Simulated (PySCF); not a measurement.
# RbNa (SMILES [Na][Rb]) at 6 levels

Aim: a comparison of 6 runs (HF/3-21G, HF/def2-SVP, PBE/def2-SVP, PBE0/3-21G, PBE0/def2-SVP, B3LYP/def2-SVPD) of RbNa. 

The results are computed with PySCF 2.14.0.

### Step 1. The system as given

RbNa has 2 atoms, charge 0, and is taken as a singlet. SMILES: `[Na][Rb]`. The coordinates come from a PBE0-D4/def2-TZVP relaxation.

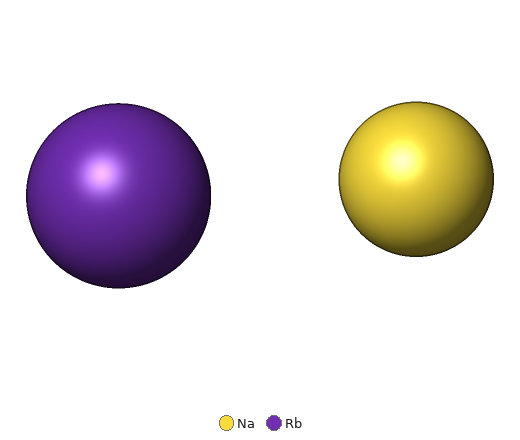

The structure, seen from a chosen angle (sodium yellow, rubidium purple).

### Step 2. Energy and forces at HF/3-21G (run 1)

The input, job.py:

```python
import pyscf.grad
from pyscf import gto

mol = gto.M(
    atom=[
    ('Na', (0.000000, 0.000000, -0.211020)),
    ('Rb', (-0.000000, -0.000000, 3.489100)),
],
    verbose=4,
    charge=0,
    basis='3-21g',
    max_memory=1860,
)

mf = mol.RHF()
mf.conv_tol = 1e-10
mf.kernel()
if not mf.converged:
    mf = mf.newton().run(mf.mo_coeff, mf.mo_occ)

energy = mf.e_tot
print(f'total energy: {energy:.8f} hartree')
grad = mf.Gradients().kernel()
mf.analyze()
```

Command:

```
$ OMP_NUM_THREADS=1 python job.py
```

The program printed:

```text
PySCF version 2.14.0

[... 53 lines left out ...]
total energy: -3085.55472367 hartree
[... 19 lines left out ...]
MO #3   energy= -67.3833532107399  occ= 2
[... 8 lines left out ...]
MO #12  energy= -4.62888385788532  occ= 2
[... 8 lines left out ...]
MO #21  energy= -0.800021580547868 occ= 2
[... 8 lines left out ...]
MO #30  energy= 0.0561470137572603 occ= 0
[... 8 lines left out ...]
MO #39  energy= 0.229871712118093  occ= 0
[... 44 lines left out ...]
Dipole moment(X, Y, Z, Debye):  0.00000, -0.00000,  4.68253
```

Run time: 2 s. Hardware: 1 thread of Arm Neoverse N1, shared host; peak memory 0.12 GiB.

### Step 3. Energy and gradient at HF/def2-SVP (core potential) (run 2)

The input, calc.py:

```python
# NaRb
import pyscf.grad
from pyscf import gto, scf

system = gto.Mole()
system.atom = '''
Na   0.000000   0.000000  -0.211020
Rb   0.000000   0.000000   3.489100
'''
system.spin = 0
system.ecp = {'Rb': 'def2-svp'}
system.charge = 0
system.verbose = 4
system.basis = 'def2-svp'
system.max_memory = 1860
system.build()

mf = scf.RHF(system)
mf.conv_tol = 1e-10
mf.kernel()
if not mf.converged:
    mf = mf.newton().run(mf.mo_coeff, mf.mo_occ)

etot = mf.e_tot
print('E = %.10f Eh' % etot)
grad = mf.Gradients().kernel()
dip = mf.dip_moment()
pop, q = mf.mulliken_pop()
```

Command:

```
$ OMP_NUM_THREADS=1 python calc.py
```

The program printed:

```text
PySCF version 2.14.0

[... 54 lines left out ...]
converged SCF energy = -185.591483799995
[... 9 lines left out ...]
Dipole moment(X, Y, Z, Debye):  0.00000, -0.00000,  4.12472
[... 42 lines left out ...]
charge of    1Rb =      0.17175
```

It took 1.9 s on 1 thread of Arm Neoverse N1, shared host; peak memory 0.12 GiB.

Runs 3 to 5 aren't shown in full; the table further down has their settings and results.

### Step 4. Energy and gradient at B3LYP/def2-SVPD (core potential) (run 6)

The input, input.py:

```python
import pyscf.grad
from pyscf import gto, dft

mol = gto.Mole()
mol.atom = '''
Na     0.000000     0.000000    -0.398770
Rb     0.000000     0.000000     6.593443
'''
mol.ecp = {'Rb': 'def2-svp'}
mol.unit = 'bohr'
mol.spin = 0
mol.basis = 'def2-svpd'
mol.max_memory = 1860
mol.verbose = 4
mol.build()

mf = dft.RKS(mol, xc='b3lyp')
mf.conv_tol = 1e-10
mf.grids.level = 5
mf.kernel()
if not mf.converged:
    mf = mf.newton().run(mf.mo_coeff, mf.mo_occ)

e_final = mf.e_tot
print('E = %.10f Eh' % e_final)
grad = mf.Gradients().kernel()
mf.analyze()
```

Command:

```
$ OMP_NUM_THREADS=1 python input.py
```

The program printed:

```text
PySCF version 2.14.0

[... 85 lines left out ...]
DFT Exchange-Correlation Energy =      -18.150527707449641
[... 10 lines left out ...]
MO #9   energy= -0.636196273993664 occ= 2
[... 8 lines left out ...]
MO #18  energy= 0.00969266687857967 occ= 0
[... 8 lines left out ...]
MO #27  energy= 0.0843139484064114 occ= 0
[... 8 lines left out ...]
MO #36  energy= 0.273305679644735  occ= 0
[... 8 lines left out ...]
MO #45  energy= 19.1922641762196   occ= 0
[... 50 lines left out ...]
Dipole moment(X, Y, Z, Debye):  0.00000, -0.00000,  2.94617
```

Wall time 6.6 s (1 thread of Arm Neoverse N1, shared host); peak memory 0.47 GiB.

### Step 5. All runs side by side

| run | level | core potential | integration grid | energy (Eh) | dipole moment (D) | HOMO energy (eV) | LUMO energy (eV) | wall time |
| --- | --- | --- | --- | --- | --- | --- | --- | --- |
| 1 | HF/3-21G | – | – | -3085.554724 | 4.68 | -3.80 | -0.05 | 2 s |
| 2 | HF/def2-SVP (core potential) | def2-svp | – | -185.591484 | 4.12 | -3.86 | 0.03 | 1.9 s |
| 3 | PBE/def2-SVP (core potential) | def2-svp | 5 | -186.206007 | 2.76 | -2.73 | -1.66 | 5.7 s |
| 4 | PBE0/3-21G | – | 5 | -3087.338239 | 3.84 | -3.12 | -1.32 | 5.7 s |
| 5 | PBE0/def2-SVP (core potential) | def2-svp | 5 | -186.218282 | 3.27 | -3.13 | -1.25 | 5.4 s |
| 6 | B3LYP/def2-SVPD (core potential) | def2-svp | 5 | -186.351676 | 2.95 | -3.08 | -1.44 | 6.6 s |

### Step 6. Summary of results

| quantity | value |
| --- | --- |
| run 6: total energy | -186.35168 Eh |
| run 6: dipole moment | 2.95 D |
| run 6: HOMO energy | -3.08 eV |
| run 6: LUMO energy | -1.44 eV |
| run 6: HOMO–LUMO gap | 1.64 eV |
| run 6: largest force on an atom | 0.019 eV/Å |

In words: The dipole moment (its size) runs from 2.76 D (PBE/def2-SVP) to 4.68 D (HF/3-21G). The two ends differ in method and basis and core potential. The HOMO–LUMO gap runs from 1.06 eV (PBE/def2-SVP) to 3.89 eV (HF/def2-SVP). Exact exchange widens orbital gaps. Totals of different functionals can't be ranked against each other. Some runs of one species differ in core potentials or relativity; totals across that change don't compare. In runs 1, 4 relativity is left out where basis or elements ask for it. All runs together took 27 s, the longest 6.6 s.
